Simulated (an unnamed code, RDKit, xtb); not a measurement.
# C3H5FO2Se: which of the isomers drawn lies lowest?

A sample of isomers of C3H5FO2Se is drawn. Aim: find which of them has the lowest free energy at 298.15 K, then its properties. The sample is small against all isomers, and the most stable one of this formula need not be in it.

Plan: many cheap relaxations first (GFN2-xTB), then density-functional screening, relaxation at B3LYP/def2-SVP, vibrations (at GFN2-xTB) and a final energy. The numbers are computed, not measured.

**1. Candidates**

Isomers were taken from a list of plausible structures; this is a sample, not all of them. That gives 6 candidates.

| label | SMILES | spin |
| --- | --- | --- |
| c070 | O=COC[Se]CF | singlet |
| c336 | C[Se][C@H](F)C(=O)O | singlet |
| c442 | O=CC[Se@](=O)CF | singlet |
| c834 | C=CO[Se@](=O)CF | singlet |
| c918 | O=C(O)C[Se]CF | singlet |
| c919 | FC1OC[Se]CO1 | singlet |

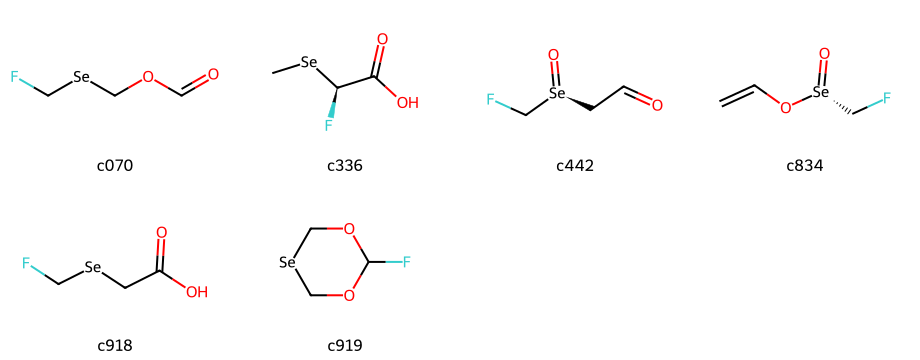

Structural formulas of the candidates.

Candidates are built by distance geometry, with a force field where one applies, in up to four conformers (letters a to d).

**2. First filter: tight binding**

All 21 starts are relaxed the same way. One of them, c442d (taken from a list of plausible isomers, embedded by distance geometry and UFF), in full:

start.xyz

```xyz
12
c442d
C     -3.005873     2.434165    -0.478162
C     -2.253501     1.276817    -1.007794
C     -1.194724    -1.334694    -0.865905
F      0.010690    -0.730108    -1.224094
O     -4.226423     2.372666    -0.219553
O     -0.930342     0.371795     1.057087
Se    -2.306147    -0.249667     0.283507
H     -2.509636     3.350632    -0.283368
H     -2.755404     0.929772    -1.971125
H     -1.169474     1.568068    -1.254132
H     -1.768339    -1.606125    -1.811018
H     -0.897422    -2.299367    -0.349654
```

The run is started by

```console
$ xtb start.xyz --gfn 2 --opt
```

The log of the run, cut to the lines that bear on the results:

```text
* xtb version 6.7.1
[...]
          :  # basis functions                  39          :
[...]
          :  # electrons                        42          :
[...]
          :  Hamiltonian                  GFN2-xTB          :
[...]
          :  net charge                          0          :
          :  unpaired electrons                  0          :
[...]
   *** convergence criteria satisfied after 14 iterations ***
[...]
   *** GEOMETRY OPTIMIZATION CONVERGED AFTER 33 ITERATIONS ***
[...]
   *** convergence criteria satisfied after 3 iterations ***
[...]
         ::                     SUMMARY                     ::
         :::::::::::::::::::::::::::::::::::::::::::::::::::::
         :: total energy             -24.943121354607 Eh    ::
         :: gradient norm              0.000406582047 Eh/a0 ::
         :: HOMO-LUMO gap              3.075794512477 eV    ::
         ::.................................................::
         :: SCC energy               -25.107867878049 Eh    ::
         :: -> isotropic ES            0.063884025303 Eh    ::
         :: -> anisotropic ES          0.005143171792 Eh    ::
         :: -> anisotropic XC         -0.000237997284 Eh    ::
         :: -> dispersion             -0.008343761199 Eh    ::
         :: repulsion energy           0.164746523442 Eh    ::
         :: add. restraining           0.000000000000 Eh    ::
         :: total charge              -0.000000000000 e     ::
         :::::::::::::::::::::::::::::::::::::::::::::::::::::
[...]
        21        2.0000           -0.4139761             -11.2649 (HOMO)
        22                         -0.3009427              -8.1891 (LUMO)
[...]
     #   Z          covCN         q      C6AA      α(0)
     1   6 C        2.883     0.220    23.380     7.927
     2   6 C        3.787    -0.086    22.148     6.703
     3   6 C        3.586     0.083    19.841     6.460
     4   9 F        0.798    -0.219    11.437     3.995
     5   8 O        0.885    -0.263    19.120     5.863
     6   8 O        0.855    -0.367    21.026     6.148
     7  34 Se       2.937     0.214   228.711    26.352
     8   1 H        0.923     0.053     2.279     2.361
     9   1 H        0.925     0.096     1.825     2.113
    10   1 H        0.924     0.116     1.649     2.008
    11   1 H        0.924     0.067     2.121     2.277
    12   1 H        0.924     0.087     1.911     2.162
[...]
     #   Z sym  total        # sym  WBO       # sym  WBO       # sym  WBO
 ---------------------------------------------------------------------------
     1   6 C    3.913 --     5 O    1.912     2 C    1.024     8 H    0.927
     2   6 C    3.991 --     1 C    1.024     7 Se   0.941     9 H    0.929
                            10 H    0.921
     3   6 C    3.886 --    11 H    0.961     4 F    0.960    12 H    0.951
                             7 Se   0.907
     4   9 F    1.069 --     3 C    0.960
     5   8 O    2.206 --     1 C    1.912     7 Se   0.131
     6   8 O    2.159 --     7 Se   1.954
     7  34 Se   4.116 --     6 O    1.954     2 C    0.941     3 C    0.907
                             5 O    0.131
     8   1 H    0.997 --     1 C    0.927
     9   1 H    0.991 --     2 C    0.929
    10   1 H    0.987 --     2 C    0.921
[...]
molecular dipole:
                 x           y           z       tot (Debye)
 q only:       -0.429      -0.101      -1.535
   full:       -0.326      -0.163      -2.076       5.358
molecular quadrupole (traceless):
[...]
          | TOTAL ENERGY              -24.943121354607 Eh   |
          | GRADIENT NORM               0.000406582047 Eh/α |
          | HOMO-LUMO GAP               3.075794512477 eV   |
           -------------------------------------------------
[...]
```

**3. What the search left**

21 of the 21 relaxations converged; 2 ended on a minimum already found. 19 distinct structures remain:

| label | start | SMILES after | spin | energy (kcal/mol) |
| --- | --- | --- | --- | --- |
| c919b | drawn | FC1OC[Se]CO1 | singlet | 0.0 |
| c918a | drawn | O=C(O)C[Se]CF | singlet | 2.5 |
| c919a | drawn | FC1OC[Se]CO1 | singlet | 2.9 |
| c918c | drawn | O=C(O)C[Se]CF | singlet | 3.1 |
| c918d | drawn | O=C(O)C[Se]CF | singlet | 3.3 |
| c336c | drawn | C[Se][C@H](F)C(=O)O | singlet | 4.1 |
| c918b | drawn | O=C(O)C[Se]CF | singlet | 5.1 |
| c336b | drawn | C[Se][C@H](F)C(=O)O | singlet | 5.2 |
| c336a | drawn | C[Se][C@H](F)C(=O)O | singlet | 5.2 |
| c070b | drawn | O=COC[Se]CF | singlet | 9.5 |
| c070c | drawn | O=COC[Se]CF | singlet | 12.7 |
| c070a | drawn | O=COC[Se]CF | singlet | 12.8 |
| c834b | drawn | C=CO[Se@](=O)CF | singlet | 41.1 |
| c442d | drawn | O=CC[Se@](=O)CF | singlet | 42.1 |
| c834c | drawn | C=CO[Se@](=O)CF | singlet | 42.9 |
| c834a | drawn | C=CO[Se@](=O)CF | singlet | 43.1 |
| c442c | drawn | O=CC[Se@](=O)CF | singlet | 43.9 |
| c442a | drawn | O=CC[Se@](=O)CF | singlet | 44.4 |
| c442b | drawn | O=CC[Se@](=O)CF | singlet | 45.1 |

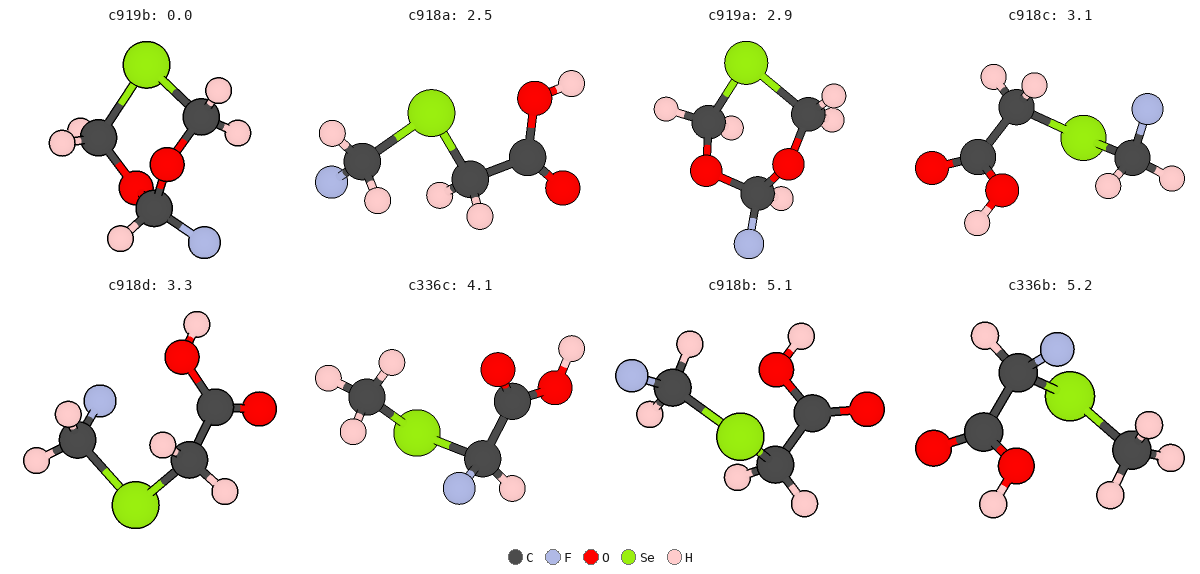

The 8 lowest minima that did not fall apart, with their GFN2-xTB energies in kcal/mol.

**4. Screening with a density functional**

A choice of the minima (the low ones first, few conformers of a pattern, up to a cap) and the lowest that fell apart get a single point at r2SCAN-D4/def2-SVP on the tight-binding geometry, and one at HF/STO-3G for comparison. The lowest singlets are also tried as triplets at the same geometry (label ending in t). Within 30 kcal/mol but not screened, among others: c918d, c918b, c336a, c070a. The first, c919b:

input.yaml

```yaml
basis:
  gaussian:
    orbitals: def2-SVP
crystal:
  periodic: [false, false, false]
  atoms:
    - {symbol: C, position_ang: [-0.322672, -0.260199, 1.330797]}
    - {symbol: C, position_ang: [0.967839, 1.634504, 0.953271]}
    - {symbol: C, position_ang: [-0.345947, 0.053288, -0.959947]}
    - {symbol: F, position_ang: [-1.653195, -0.512488, 1.513653]}
    - {symbol: O, position_ang: [-0.192094, 1.103802, 1.505368]}
    - {symbol: O, position_ang: [0.078864, -0.734590, 0.117470]}
    - {symbol: Se, position_ang: [0.805760, 1.676621, -1.037275]}
    - {symbol: H, position_ang: [0.221834, -0.838825, 2.099648]}
    - {symbol: H, position_ang: [1.854333, 1.043485, 1.212304]}
    - {symbol: H, position_ang: [1.058914, 2.659098, 1.311170]}
    - {symbol: H, position_ang: [-0.199831, -0.524281, -1.871009]}
    - {symbol: H, position_ang: [-1.388242, 0.367310, -0.849793]}
output: {orbitals: {seedname: orbitals}}
scf:
  lower_state_search: "off"
hamiltonian:
  xc: {name: r2SCAN}
  dispersion: d4
```

The run is started by

```console
$ dft run input.yaml --threads 2 --pin off --max-ram 5220MiB --events-out events.jsonl --progress --plain --runs-dir runs
```

The log of the run, cut to the lines that bear on the results:

```text
Warning: RAYON_NUM_THREADS=2 ignored (pool sized by the plan → 2); use --threads N
Functional definition: r2SCAN
  name "r2SCAN"
[...]
1544 factors; their error is unknown
[...]
mean field -75331.58399966 eV, -2768.3846504060 hartree, gradient 8.6e-6 eV, S^2 0.000000; 0 other end points of the search recorded, 0 dependent functions left out
reference -75331.58400841 eV, -2768.3846507276 hartree; 41, 41 occupied and 100, 100 virtual orbitals, 1544 factors
Total energy: -75331.66218212 eV, -2768.3875235585 hartree
Checks for a lower state left out: stability, starts, cluster_reference, orbital_swaps, neighbouring_geometries, increment
```

Wall time 2.9 s (2 threads of Intel Xeon at 2.70GHz, shared host); peak memory 0.2 GiB.

Relative energies in kcal/mol, each column from its lowest structure that stays in one piece:

| label | SMILES | spin | GFN2-xTB | HF/STO-3G | r2SCAN-D4/def2-SVP |
| --- | --- | --- | --- | --- | --- |
| c918c | O=C(O)C[Se]CF | singlet | 3.1 | 21.0 | 0.0 |
| c336c | C[Se][C@H](F)C(=O)O | singlet | 4.1 | 23.4 | 0.1 |
| c336b | C[Se][C@H](F)C(=O)O | singlet | 5.2 | 23.4 | 0.5 |
| c918a | O=C(O)C[Se]CF | singlet | 2.5 | 24.3 | 4.1 |
| c919a | FC1OC[Se]CO1 | singlet | 2.9 | 0.0 | 17.7 |
| c919b | FC1OC[Se]CO1 | singlet | 0.0 | 0.1 | 18.1 |
| c070b | O=COC[Se]CF | singlet | 9.5 | 31.7 | 19.2 |
| c070c | O=COC[Se]CF | singlet | 12.7 | 34.3 | 23.2 |
| c336ct | C[Se][C@H](F)C(=O)O | triplet | – | – | 91.6 |
| c918ct | O=C(O)C[Se]CF | triplet | – | – | 94.6 |

Measured from c918c, GFN2-xTB misplaces c919b by 21 kcal/mol against r2SCAN-D4/def2-SVP, so minima dropped on its energies alone could hide the lowest isomer.

**5. Third filter: density-functional geometries**

4 candidates are relaxed at B3LYP/def2-SVP (chosen among the lowest in one piece, one conformer a pattern). The first, c918c:

input.yaml

```yaml
crystal:
  periodic: [false, false, false]
  atoms:
    - {symbol: C, position_ang: [-0.609442, -0.387955, 1.631327]}
    - {symbol: C, position_ang: [0.212987, 0.863430, 1.627740]}
    - {symbol: C, position_ang: [0.540739, 1.303333, -1.278706]}
    - {symbol: F, position_ang: [1.869124, 1.507342, -1.087842]}
    - {symbol: O, position_ang: [-1.427613, -0.683397, 2.456290]}
    - {symbol: O, position_ang: [-0.354606, -1.152126, 0.555680]}
    - {symbol: Se, position_ang: [-0.486369, 2.063787, 0.217116]}
    - {symbol: H, position_ang: [-0.920914, -1.939712, 0.561643]}
    - {symbol: H, position_ang: [0.117489, 1.386426, 2.577906]}
    - {symbol: H, position_ang: [1.256817, 0.669893, 1.383518]}
    - {symbol: H, position_ang: [0.238111, 1.816716, -2.195307]}
    - {symbol: H, position_ang: [0.366454, 0.225519, -1.333661]}
basis:
  gaussian:
    orbitals: def2-SVP
hamiltonian:
  xc: {name: B3LYP}
scf:
  lower_state_search: "off"
relax:
  f_tol: 0.006
```

The run is started by

```console
$ dft run input.yaml --threads 2 --pin off --max-ram 5220MiB --events-out events.jsonl --progress --plain --runs-dir runs
```

The log of the run, cut to the lines that bear on the results:

```text
Warning: RAYON_NUM_THREADS=2 ignored (pool sized by the plan → 2); use --threads N
[...]
Functional definition: B3LYP
  name "B3LYP"
[...]
1517 factors; integrals over basis functions are off by at most 4.2e-4 eV
[...]
mean field -75338.39177506 eV, -2768.6348315374 hartree, gradient 2.2e-6 eV, S^2 0.000000; 0 other end points of the search recorded, 0 dependent functions left out
[...]
reference -75338.39200327 eV, -2768.6348399240 hartree; 41, 41 occupied and 100, 100 virtual orbitals, 1517 factors
relax step   1: F+E_penalty+E_count = -75338.39177506 eV  Δ(F+E_penalty+E_count) = +0.000e0 eV  max|allowed force component| = 7.380e-1 eV/Å  Δτ_max = 0.0000 Å  (18 SCF iters, accepted)
[...]
relax step   3: F+E_penalty+E_count = -75338.44495819 eV  Δ(F+E_penalty+E_count) = -1.097e-2 eV  max|allowed force component| = 1.892e-1 eV/Å  Δτ_max = 0.0289 Å  (21 SCF iters, accepted)
[...]
Atom 3 at     1.915296     1.464899    -1.118208 Å, force     0.001493    -0.000570     0.000938 eV/Å
Atom 4 at    -1.436810    -0.699683     2.454322 Å, force    -0.000619     0.003247    -0.001030 eV/Å
Atom 5 at    -0.326601    -1.213605     0.572380 Å, force     0.001008     0.000341     0.000932 eV/Å
Atom 6 at    -0.437433     2.136178     0.205542 Å, force     0.003439    -0.004988    -0.000201 eV/Å
Atom 7 at    -0.904158    -1.992819     0.650202 Å, force     0.000217    -0.001848    -0.002779 eV/Å
Atom 8 at     0.077248     1.377394     2.555894 Å, force     0.000209    -0.000701     0.002484 eV/Å
Atom 9 at     1.248275     0.672508     1.385150 Å, force     0.000831     0.000110    -0.000566 eV/Å
Atom 10 at     0.233689     1.869257    -2.185448 Å, force    -0.001127    -0.000775    -0.002960 eV/Å
Atom 11 at     0.305372     0.267194    -1.339578 Å, force    -0.001323    -0.000281    -0.000850 eV/Å
Dipole moment:     0.013479    -0.178372    -0.307359 e Å
Checks for a lower state left out: stability, starts, cluster_reference, orbital_swaps, neighbouring_geometries, increment
```

Wall time 63 s (2 threads of Intel Xeon at 2.70GHz, shared host); peak memory 0.39 GiB.

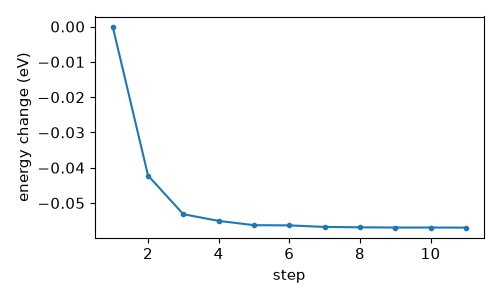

Energy along the run, all evaluated steps.

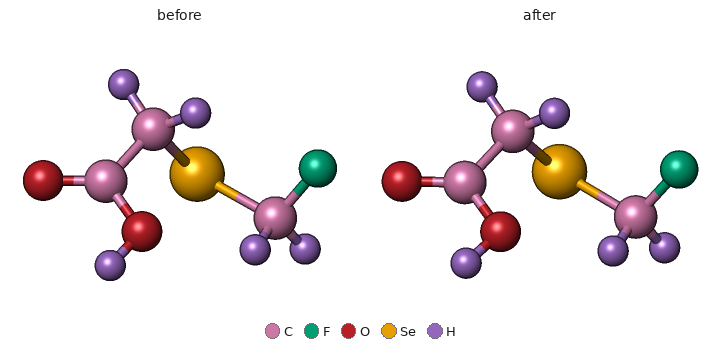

Before and after, at one scale.

After the run. Bond lengths: C1–C2 1.506 Å, C3–F4 1.371 Å, C1–O5 1.204 Å, C1–O6 1.354 Å, C2–Se7 1.983 Å, C3–Se7 1.959 Å, O6–H8 0.973 Å, C2–H9 1.096 Å, C2–H10 1.098 Å, C3–H11 1.102 Å, C3–H12 1.099 Å. Some angles: C1–C2–Se7 112.7°, C2–C1–O5 125.5°, C2–C1–O6 111.9°, O5–C1–O6 122.6°, F4–C3–Se7 112.1°, C2–Se7–C3 96.2°, C1–C2–H9 109.0°, C1–C2–H10 111.9°, Se7–C2–H9 106.4°, Se7–C2–H10 106.5°.

**6. The relaxed candidates**

| label | spin | r2SCAN-D4/def2-SVP (kcal/mol) | B3LYP/def2-SVP, relaxed (kcal/mol) | time |
| --- | --- | --- | --- | --- |
| c918c | singlet | 0.0 | 0.0 | 63 s |
| c336c | singlet | 0.1 | 0.7 | 85 s |
| c070b | singlet | 19.2 | 13.6 | 1.9 min |
| c919a | singlet | 17.7 | 20.5 | 51 s |

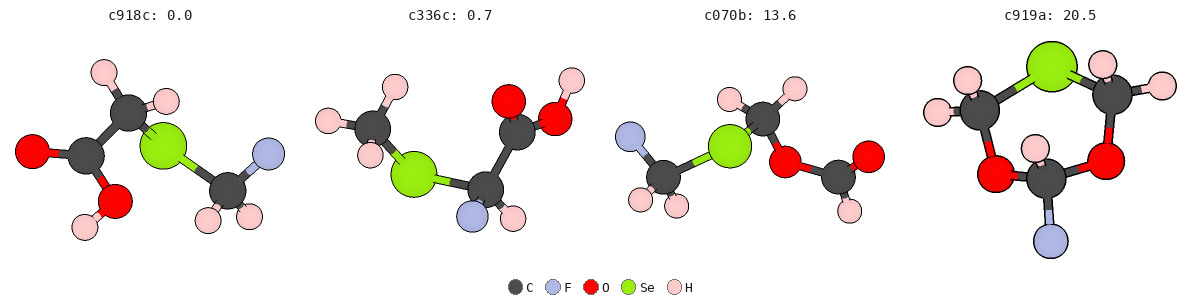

The relaxed structures, with energies at B3LYP/def2-SVP in kcal/mol.

**7. Vibrations and thermal terms**

The lowest few in one piece go on as finalists (c919a drops out). In this search the thermal terms come from GFN2-xTB at its own nearest minimum. The first, c918c:

start.xyz

```xyz
12
c918c
C     -0.618893    -0.407526     1.620494
C      0.187112     0.864675     1.593492
C      0.559680     1.334785    -1.278540
F      1.915296     1.464899    -1.118208
O     -1.436810    -0.699683     2.454322
O     -0.326601    -1.213605     0.572380
Se    -0.437433     2.136178     0.205542
H     -0.904158    -1.992819     0.650202
H      0.077248     1.377394     2.555894
H      1.248275     0.672508     1.385150
H      0.233689     1.869257    -2.185448
H      0.305372     0.267194    -1.339578
```

The run is started by

```console
$ xtb start.xyz --gfn 2 --ohess tight
```

The log of the run, cut to the lines that bear on the results:

```text
* xtb version 6.7.1
[...]
          :  # basis functions                  39          :
[...]
          :  # electrons                        42          :
[...]
          :  Hamiltonian                  GFN2-xTB          :
[...]
          :  net charge                          0          :
          :  unpaired electrons                  0          :
[...]
   *** convergence criteria satisfied after 11 iterations ***
[...]
   *** GEOMETRY OPTIMIZATION CONVERGED AFTER 13 ITERATIONS ***
[...]
   *** convergence criteria satisfied after 3 iterations ***
[...]
         ::                     SUMMARY                     ::
         :::::::::::::::::::::::::::::::::::::::::::::::::::::
         :: total energy             -25.005364876468 Eh    ::
         :: gradient norm              0.000268822233 Eh/a0 ::
         :: HOMO-LUMO gap              3.145934640266 eV    ::
         ::.................................................::
         :: SCC energy               -25.173521673295 Eh    ::
         :: -> isotropic ES            0.059571150972 Eh    ::
         :: -> anisotropic ES          0.000981735101 Eh    ::
         :: -> anisotropic XC         -0.002110032797 Eh    ::
         :: -> dispersion             -0.008098757193 Eh    ::
         :: repulsion energy           0.168156796827 Eh    ::
         :: add. restraining           0.000000000000 Eh    ::
         :: total charge               0.000000000000 e     ::
         :::::::::::::::::::::::::::::::::::::::::::::::::::::
[...]
        21        2.0000           -0.3845206             -10.4633 (HOMO)
        22                         -0.2689096              -7.3174 (LUMO)
[...]
molecular dipole:
                 x           y           z       tot (Debye)
 q only:        0.047      -0.315      -0.686
   full:        0.174      -0.735      -0.756       2.716
molecular quadrupole (traceless):
[...]
          | TOTAL ENERGY              -25.005364876470 Eh   |
          | TOTAL ENTHALPY            -24.917200251411 Eh   |
          | TOTAL FREE ENERGY         -24.961607577170 Eh   |
          | GRADIENT NORM               0.000268683150 Eh/α |
[...]
```

**8. Thermal terms of the finalists**

As xtb prints them, at 298.15 K, with its own treatment of low modes:

| label | SMILES | spin | lowest mode (cm⁻¹) | zero-point (kcal/mol) | G − E (kcal/mol) |
| --- | --- | --- | --- | --- | --- |
| c918c | O=C(O)C[Se]CF | singlet | 27 | 49.4 | 27.5 |
| c336c | C[Se][C@H](F)C(=O)O | singlet | 63 | 49.0 | 27.1 |
| c070b | O=COC[Se]CF | singlet | 47 | 49.4 | 27.7 |

**9. Energies at the top level**

Each finalist gets a single point at CCSD(T)/def2-SVP + MP2/def2-TZVPP - MP2/def2-SVP.

c918c, CCSD(T)/def2-SVP:

input.yaml

```yaml
crystal:
  periodic: [false, false, false]
  atoms:
    - {symbol: C, position_ang: [-0.618893, -0.407526, 1.620494]}
    - {symbol: C, position_ang: [0.187112, 0.864675, 1.593492]}
    - {symbol: C, position_ang: [0.559680, 1.334785, -1.278540]}
    - {symbol: F, position_ang: [1.915296, 1.464899, -1.118208]}
    - {symbol: O, position_ang: [-1.436810, -0.699683, 2.454322]}
    - {symbol: O, position_ang: [-0.326601, -1.213605, 0.572380]}
    - {symbol: Se, position_ang: [-0.437433, 2.136178, 0.205542]}
    - {symbol: H, position_ang: [-0.904158, -1.992819, 0.650202]}
    - {symbol: H, position_ang: [0.077248, 1.377394, 2.555894]}
    - {symbol: H, position_ang: [1.248275, 0.672508, 1.385150]}
    - {symbol: H, position_ang: [0.233689, 1.869257, -2.185448]}
    - {symbol: H, position_ang: [0.305372, 0.267194, -1.339578]}
basis:
  gaussian:
    orbitals: def2-SVP
correlation:
  method: ccsd_t
  frozen_orbitals: {O: 1, Se: 9, C: 1, H: 0, F: 1}
```

The run is started by

```console
$ dft run input.yaml --threads 2 --pin off --max-ram 5220MiB --events-out events.jsonl --progress --plain --runs-dir runs
```

The log of the run, cut to the lines that bear on the results:

```text
Warning: RAYON_NUM_THREADS=2 ignored (pool sized by the plan → 2); use --threads N
Functional definition: HF
  name "HF"
[...]
1392 factors; integrals over basis functions are off by at most 1.4e-3 eV
[...]
mean field -75237.83760580 eV, -2764.9395339750 hartree, gradient 1.0e-6 eV, S^2 0.000000; 0 other end points of the search recorded, 0 dependent functions left out
15 core orbitals not correlated: weight in the atoms' cores, before any rotation towards them, 1.000 or more for the frozen orbitals, at most 0.000 for the correlated occupied ones
reference -75237.83760580 eV, -2764.9395339750 hartree; 26, 26 occupied and 100, 100 virtual orbitals, 1392 factors
second order -32.33998140 eV of doubles, -0.00000000 eV of singles
cycle   1  -32.27861762 eV  change    6.1e-2 eV  update   1.4e-1
[...]
cycle   9  -33.28481413 eV  change   -3.4e-5 eV  update   3.9e-5
perturbative correction -0.97167856 eV, -0.0357085284 hartree
Total energy: -75272.09409849 eV, -2766.1984368615 hartree
```

Wall time 62 s (2 threads of Intel Xeon at 2.70GHz, shared host); peak memory 1.2 GiB.

(Part 1 of 2 ends here.)
